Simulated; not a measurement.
# Nudged elastic band of AlNH5F3

- system: AlNH5F3
- method: RKS r2SCAN-D4/def2-SVP

It belongs to a series of runs on one base structure; here: band between the two ends. Figures and captions count atoms from 1; the log counts them from 0 in places.

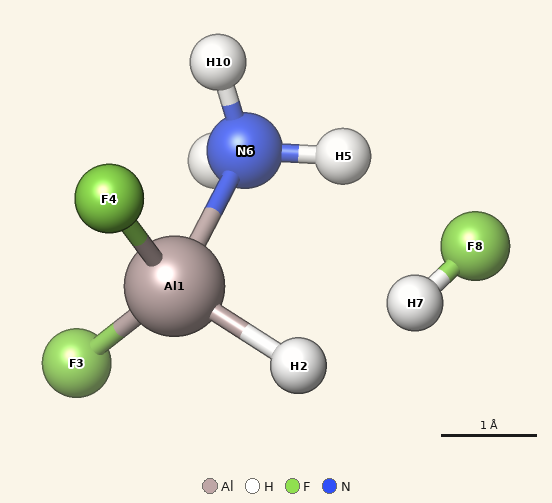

*The structure as given in the input (ball-and-stick view, seen at a tilt; atoms are numbered from 1 in the order of the input). Sticks mark near contacts.*

Bond lengths as drawn: Al–F 1.67 Å, Al–H 1.61 Å, Al–N 2.00 Å, F–H 0.96 Å and H–N 1.02 to 1.03 Å.

## Results in brief

```csv
quantity,value
outcome,converged
"highest image above the start",0.788 eV
"highest image above the end",0.055 eV
hardware,"2 threads of Intel Xeon (Granite Rapids), 16 GiB of memory available, shared host"
wall time,58 s (CPU time 1.9 min)
peak memory,0.18 GiB
```

Whether the highest image is a saddle point, and of what order, was not checked.

## The input
```yaml
crystal:
  periodic: [false, false, false]
  atoms:
    - { symbol: Al, position_ang: [-0.443238, -0.741329, 0.793699] }
    - { symbol: H, position_ang: [1.14103, -0.991816, 0.926525] }
    - { symbol: F, position_ang: [-1.30386, -2.036443, 0.173922] }
    - { symbol: F, position_ang: [-1.129851, 0.122886, 2.052007] }
    - { symbol: H, position_ang: [0.379846, 0.880133, -0.947742] }
    - { symbol: "N", position_ang: [-0.578658, 0.585451, -0.697281] }
    - { symbol: H, position_ang: [1.907697, -0.055876, 0.129015] }
    - { symbol: F, position_ang: [2.16596, 0.628651, -0.493272] }
    - { symbol: H, position_ang: [-1.03155, 0.195697, -1.527338] }
    - { symbol: H, position_ang: [-1.107478, 1.412646, -0.409436] }
basis:
  gaussian: { orbitals: def2-SVP }
hamiltonian:
  xc: r2scan
  dispersion: d4
neb:
  order_check: false
  images: 5
  f_tol: 0.03
  max_iterations: 60
  final_atoms:
    - { symbol: Al, position_ang: [-0.655197, -0.56883382, 0.63014372] }
    - { symbol: H, position_ang: [1.2315415, -0.96642803, 1.0615798] }
    - { symbol: F, position_ang: [-0.91384622, -2.16240567, 0.25194574] }
    - { symbol: F, position_ang: [-0.91811567, -0.01872145, 2.17194127] }
    - { symbol: H, position_ang: [0.86402571, 0.84227457, -0.92192553] }
    - { symbol: "N", position_ang: [-0.70751669, 0.64151458, -0.72113022] }
    - { symbol: H, position_ang: [1.42610108, -0.44996234, 0.50415786] }
    - { symbol: F, position_ang: [1.84256778, 0.77915899, -0.83380617] }
    - { symbol: H, position_ang: [-1.07916203, 0.33752072, -1.62140969] }
    - { symbol: H, position_ang: [-1.09050047, 1.56588246, -0.52139777] }
  initial_path:
    images:
      - { positions_ang: [[-0.443238, -0.741329, 0.793699], [1.14103, -0.991816, 0.926525], [-1.30386, -2.036443, 0.173922], [-1.129851, 0.122886, 2.052007], [0.379846, 0.880133, -0.947742], [-0.578658, 0.585451, -0.697281], [1.907697, -0.055876, 0.129015], [2.16596, 0.628651, -0.493272], [-1.03155, 0.195697, -1.527338], [-1.107478, 1.412646, -0.409436]] }
      - { positions_ang: [[-0.50717175, -0.76026206, 0.81329248], [1.21511052, -0.96580562, 0.90072331], [-1.28507528, -2.10534234, 0.24106741], [-1.09186947, 0.07822103, 2.11512751], [0.47936081, 0.87121864, -0.90917588], [-0.60165232, 0.6194505, -0.73794028], [1.83426291, -0.10650792, 0.16852558], [2.05757633, 0.64500342, -0.51541705], [-1.00350569, 0.25493605, -1.59531235], [-1.09713806, 1.46908829, -0.48079174]] }
      - { positions_ang: [[-0.57110549, -0.77919511, 0.83288596], [1.28919105, -0.93979523, 0.87492162], [-1.26629057, -2.17424168, 0.30821283], [-1.05388795, 0.03355605, 2.17824802], [0.57887562, 0.86230427, -0.87060976], [-0.62464664, 0.65345, -0.77859955], [1.76082882, -0.15713983, 0.20803617], [1.94919265, 0.66135585, -0.5375621], [-0.97546137, 0.31417511, -1.66328671], [-1.08679812, 1.52553058, -0.55214748]] }
      - { positions_ang: [[-0.63503924, -0.79812817, 0.85247943], [1.36327157, -0.91378485, 0.84911994], [-1.24750585, -2.24314102, 0.37535824], [-1.01590642, -0.01110892, 2.24136854], [0.67839043, 0.85338991, -0.83204364], [-0.64764096, 0.6874495, -0.81925883], [1.68739473, -0.20777175, 0.24754675], [1.84080898, 0.67770827, -0.55970715], [-0.94741706, 0.37341416, -1.73126106], [-1.07645818, 1.58197287, -0.62350322]] }
      - { positions_ang: [[-0.6417585, -0.72169672, 0.77836753], [1.31936155, -0.93133258, 0.91993989], [-1.13628597, -2.21622924, 0.33422074], [-0.9833095, -0.01364643, 2.21822611], [0.74026885, 0.84968479, -0.86200427], [-0.66759954, 0.67213786, -0.78654929], [1.60029685, -0.28850195, 0.33308379], [1.84139525, 0.71152518, -0.65107349], [-0.99133205, 0.36144968, -1.69464394], [-1.08113894, 1.5766094, -0.58946807]] }
      - { positions_ang: [[-0.64847775, -0.64526527, 0.70425562], [1.27545153, -0.9488803, 0.99075985], [-1.0250661, -2.18931746, 0.29308324], [-0.95071259, -0.01618394, 2.19508369], [0.80214728, 0.84597968, -0.8919649], [-0.68755811, 0.65682622, -0.75383976], [1.51319896, -0.36923214, 0.41862083], [1.84198152, 0.74534208, -0.74243983], [-1.03524704, 0.3494852, -1.65802682], [-1.08581971, 1.57124593, -0.55543292]] }
      - { positions_ang: [[-0.655197, -0.56883382, 0.63014372], [1.2315415, -0.96642803, 1.0615798], [-0.91384622, -2.16240567, 0.25194574], [-0.91811567, -0.01872145, 2.17194127], [0.86402571, 0.84227457, -0.92192553], [-0.70751669, 0.64151458, -0.72113022], [1.42610108, -0.44996234, 0.50415786], [1.84256778, 0.77915899, -0.83380617], [-1.07916203, 0.33752072, -1.62140969], [-1.09050047, 1.56588246, -0.52139777]] }
```

Launch command:
```bash
dft run input.yaml --threads 2 --pin off --max-ram 3072MiB --backend cpu --events-out ev --progress --plain --runs-dir out
```

## The program's output
```
Engine: dft, x86_64-unknown-linux-gnu
Functional definition: r2SCAN
  parameter k0 = 0.174
  parameter k1 = 0.065
  parameter a1 = 4.9479
  exchange = r2scan_x(k0 = k0, k1 = k1, a1 = a1)
  correlation = r2scan_c
1099 factors; their error is unknown
mean field evaluation 1: about -16301.7198 eV, gradient 7.1e1 eV
mean field evaluation 2: about -16289.5961 eV, gradient 1.1e2 eV
mean field evaluation 4: about -16309.9118 eV, gradient 4.0e0 eV
mean field evaluation 8: about -16309.9480 eV, gradient 6.2e-2 eV
mean field evaluation 16: about -16309.8869 eV, gradient 7.0e-5 eV
mean field -16309.88686348 eV, -599.3772869945 hartree, gradient 7.0e-5 eV, S^2 0.000000; 0 other end points of the search recorded, 0 dependent functions left out
the calculation of the forces begins
reference -16309.88687556 eV, -599.3772874383 hartree; 26, 26 occupied and 73, 73 virtual orbitals, 1099 factors
1099 factors; their error is unknown
mean field evaluation 32: about -16309.1527 eV, gradient 1.6e-4 eV
mean field -16309.15269279 eV, -599.3503067193 hartree, gradient 1.9e-5 eV, S^2 0.000000; 0 other end points of the search recorded, 0 dependent functions left out
[... from here on the field's lines of each further geometry are left out, up to the last ...]
NEB iter   1: max|band force component| = 2.870e0 eV/Å  barrier→ = 1.6368 eV  barrier← = 0.9033 eV  Δτ_max = 0.2000 Å  (186 SCF iters)
NEB iter   2: max|band force component| = 2.009e0 eV/Å  barrier→ = 0.9227 eV  barrier← = 0.1892 eV  Δτ_max = 0.1926 Å  (148 SCF iters)
NEB iter   3: max|band force component| = 1.491e0 eV/Å  barrier→ = 0.7926 eV  barrier← = 0.0591 eV  Δτ_max = 0.0955 Å  (151 SCF iters)
NEB iter   4: max|band force component| = 5.315e-1 eV/Å  barrier→ = 0.7898 eV  barrier← = 0.0563 eV  Δτ_max = 0.0503 Å  (142 SCF iters)
NEB iter   5: max|band force component| = 2.561e-1 eV/Å  barrier→ = 0.7879 eV  barrier← = 0.0543 eV  CI = image 4  Δτ_max = 0.0675 Å  (145 SCF iters)
NEB iter   6: max|band force component| = 2.952e-1 eV/Å  barrier→ = 0.7884 eV  barrier← = 0.0549 eV  CI = image 4  Δτ_max = 0.0297 Å  (146 SCF iters)
NEB iter   7: max|band force component| = 5.192e-2 eV/Å  barrier→ = 0.7884 eV  barrier← = 0.0548 eV  CI = image 4  Δτ_max = 0.0063 Å  (151 SCF iters)
the calculation of the forces begins
reference -16309.14084295 eV, -599.3498712457 hartree; 26, 26 occupied and 73, 73 virtual orbitals, 1099 factors
1099 factors; their error is unknown
mean field evaluation 448: about -16309.1527 eV, gradient 3.0e-1 eV
mean field -16309.09765455 eV, -599.3482841014 hartree, gradient 1.1e-5 eV, S^2 0.000000; 1 other end points of the search recorded, 0 dependent functions left out
the calculation of the forces begins
reference -16309.09766660 eV, -599.3482845443 hartree; 26, 26 occupied and 73, 73 virtual orbitals, 1099 factors
NEB iter   8: max|band force component| = 1.898e-2 eV/Å  barrier→ = 0.7883 eV  barrier← = 0.0548 eV  CI = image 4  Δτ_max = 0.0000 Å  (257 SCF iters)
```

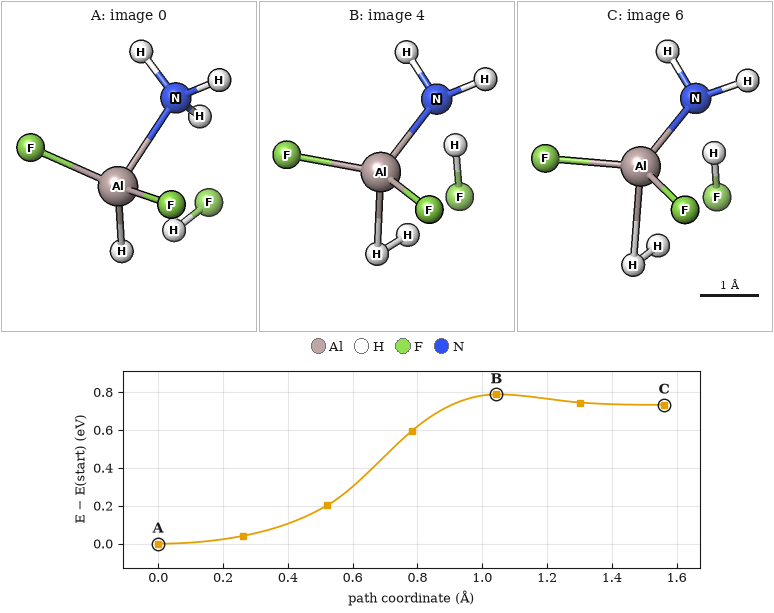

*Images of the last band (counted from 0; ball-and-stick, seen at a tilt) above the energy along the path; the line is a cubic interpolation that uses the forces.*

The highest image is number 4, 0.788 eV above the start and 0.055 eV above the end (the climbing image); the end lies 0.734 eV above the start. The path is 1.56 Å long. The band converged in 8 iterations.

```
Total energy: -16309.13563672 eV, -599.3496799202 hartree
Atom 0 at    -0.559734    -0.604200     0.671549 Å, force     0.011809     0.009428    -0.005007 eV/Å
Atom 1 at     1.206579    -0.927789     0.888413 Å, force    -0.004770    -0.005136     0.001729 eV/Å
Atom 2 at    -1.027232    -2.142004     0.253922 Å, force    -0.005754    -0.005045     0.006028 eV/Å
Atom 3 at    -0.929560     0.060915     2.146811 Å, force    -0.005317    -0.006616     0.005448 eV/Å
Atom 4 at     0.714276     0.804319    -0.820304 Å, force    -0.007182     0.001957    -0.002520 eV/Å
Atom 5 at    -0.608921     0.625411    -0.727313 Å, force    -0.006925    -0.007658    -0.001229 eV/Å
Atom 6 at     1.464215    -0.326549     0.341998 Å, force     0.004390     0.009565    -0.005999 eV/Å
Atom 7 at     1.799623     0.710684    -0.626208 Å, force     0.004387    -0.001761     0.003596 eV/Å
Atom 8 at    -0.990583     0.286044    -1.612094 Å, force     0.003048     0.002164    -0.001685 eV/Å
Atom 9 at    -1.068764     1.513168    -0.516675 Å, force     0.006315     0.003102    -0.000361 eV/Å
Dipole moment:    -0.256726     0.286023    -0.408200 e Å
this run last wrote the band of iteration 8 to [file]
```

## The last band as extended XYZ (Å, eV, eV/Å)
```
10
Properties=species:S:1:pos:R:3:forces:R:3 image=0 energy=-16309.92393
Al   -0.4432   -0.7413    0.7937    0.0009  -0.0039  -0.0062
H     1.1410   -0.9918    0.9265    0.0040   0.0014   0.0046
F    -1.3039   -2.0364    0.1739   -0.0001   0.0019   0.0003
F    -1.1299    0.1229    2.0520   -0.0052   0.0019   0.0030
H     0.3798    0.8801   -0.9477   -0.0063  -0.0003  -0.0022
N    -0.5787    0.5855   -0.6973    0.0117  -0.0019   0.0046
H     1.9077   -0.0559    0.1290    0.0052   0.0145  -0.0201
F     2.1660    0.6287   -0.4933   -0.0043  -0.0159   0.0177
H    -1.0315    0.1957   -1.5273   -0.0047  -0.0009  -0.0026
H    -1.1075    1.4126   -0.4094   -0.0012   0.0032   0.0011
10
Properties=species:S:1:pos:R:3:forces:R:3 image=1 energy=-16309.88285
Al   -0.4397   -0.7232    0.7840    0.0018  -0.0433   0.0338
H     1.1489   -0.9604    0.9128   -0.0048  -0.0331   0.0341
F    -1.2135   -2.0833    0.1994   -0.1104   0.0391  -0.0372
F    -1.0761    0.1067    2.0873   -0.0847   0.0274  -0.0371
H     0.4119    0.8544   -0.9046   -0.0814   0.0421  -0.0552
N    -0.5791    0.6059   -0.7084    0.0083  -0.0381   0.0341
H     1.7637   -0.0970    0.1443    0.1775   0.0824  -0.0655
F     2.0567    0.5921   -0.4876    0.1573   0.0051   0.0089
H    -0.9946    0.2417   -1.5692   -0.0342  -0.0375   0.0380
H    -1.0783    1.4631   -0.4579   -0.0295  -0.0442   0.0462
10
Properties=species:S:1:pos:R:3:forces:R:3 image=2 energy=-16309.72138
Al   -0.4528   -0.6892    0.7553    0.1874  -0.2024   0.1999
H     1.1529   -0.9364    0.8959   -0.1004  -0.0622   0.0589
F    -1.1248   -2.1171    0.2189   -0.2448   0.0570  -0.0899
F    -1.0057    0.0940    2.1196   -0.1973   0.0782  -0.0670
H     0.4626    0.8204   -0.8627   -0.4613   0.0823  -0.1322
N    -0.5735    0.6244   -0.7238   -0.0044  -0.0441   0.0373
H     1.6269   -0.1459    0.1803    0.4384   0.3825  -0.3376
F     1.9356    0.5764   -0.4869    0.3740  -0.2090   0.2339
H    -0.9698    0.2733   -1.5990    0.0051  -0.0429   0.0370
H    -1.0516    1.5002   -0.4975    0.0033  -0.0394   0.0596
10
Properties=species:S:1:pos:R:3:forces:R:3 image=3 energy=-16309.32821
Al   -0.4992   -0.6406    0.7081    0.3759  -0.2069   0.2099
H     1.1779   -0.9184    0.8821   -0.1470   0.0643  -0.0539
F    -1.0631   -2.1329    0.2382   -0.1964   0.0419  -0.0848
F    -0.9596    0.0777    2.1358   -0.1609   0.0752  -0.0521
H     0.5738    0.8001   -0.8296   -0.8466  -0.0206  -0.0626
N    -0.5707    0.6332   -0.7339    0.2031   0.0317  -0.0238
H     1.5220   -0.2348    0.2597    0.3431   0.5490  -0.5005
F     1.8428    0.6231   -0.5373    0.2447  -0.4993   0.5058
H    -0.9715    0.2835   -1.6087    0.0960  -0.0116   0.0298
H    -1.0525    1.5093   -0.5143    0.0882  -0.0237   0.0322
10
Properties=species:S:1:pos:R:3:forces:R:3 image=4 energy=-16309.13563
Al   -0.5597   -0.6042    0.6715    0.0118   0.0094  -0.0050
H     1.2066   -0.9278    0.8884   -0.0048  -0.0051   0.0017
F    -1.0272   -2.1420    0.2539   -0.0058  -0.0050   0.0060
F    -0.9296    0.0609    2.1468   -0.0053  -0.0066   0.0054
H     0.7143    0.8043   -0.8203   -0.0072   0.0020  -0.0025
N    -0.6089    0.6254   -0.7273   -0.0069  -0.0077  -0.0012
H     1.4642   -0.3265    0.3420    0.0044   0.0096  -0.0060
F     1.7996    0.7107   -0.6262    0.0044  -0.0018   0.0036
H    -0.9906    0.2860   -1.6121    0.0030   0.0022  -0.0017
H    -1.0688    1.5132   -0.5167    0.0063   0.0031  -0.0004
10
Properties=species:S:1:pos:R:3:forces:R:3 image=5 energy=-16309.17865
Al   -0.6249   -0.5763    0.6475   -0.0466   0.0054  -0.0069
H     1.2216   -0.9877    0.9346    0.0116  -0.0383   0.0265
F    -0.9828   -2.1549    0.2812    0.0291   0.0047   0.0174
F    -0.8979    0.0418    2.1620    0.0205  -0.0128  -0.0021
H     0.8241    0.8444   -0.8537    0.0678   0.0246  -0.0188
N    -0.6702    0.6223   -0.7288   -0.0368   0.0072  -0.0058
H     1.4334   -0.4131    0.4228   -0.0229  -0.0568   0.0551
F     1.8211    0.7982   -0.7052    0.0084   0.0545  -0.0472
H    -1.0297    0.2957   -1.6261   -0.0171   0.0013  -0.0102
H    -1.0950    1.5295   -0.5342   -0.0140   0.0102  -0.0079
10
Properties=species:S:1:pos:R:3:forces:R:3 image=6 energy=-16309.19042
Al   -0.6552   -0.5688    0.6301    0.0008  -0.0220   0.0228
H     1.2315   -0.9664    1.0616    0.0030   0.0192  -0.0218
F    -0.9138   -2.1624    0.2519    0.0001   0.0039  -0.0204
F    -0.9181   -0.0187    2.1719    0.0003   0.0215  -0.0061
H     0.8640    0.8423   -0.9219   -0.0084   0.0046  -0.0047
N    -0.7075    0.6415   -0.7211    0.0057   0.0056  -0.0075
H     1.4261   -0.4500    0.5042   -0.0035  -0.0154   0.0170
F     1.8426    0.7792   -0.8338    0.0071  -0.0060   0.0069
H    -1.0792    0.3375   -1.6214   -0.0022  -0.0081   0.0038
H    -1.0905    1.5659   -0.5214   -0.0030  -0.0035   0.0100
```
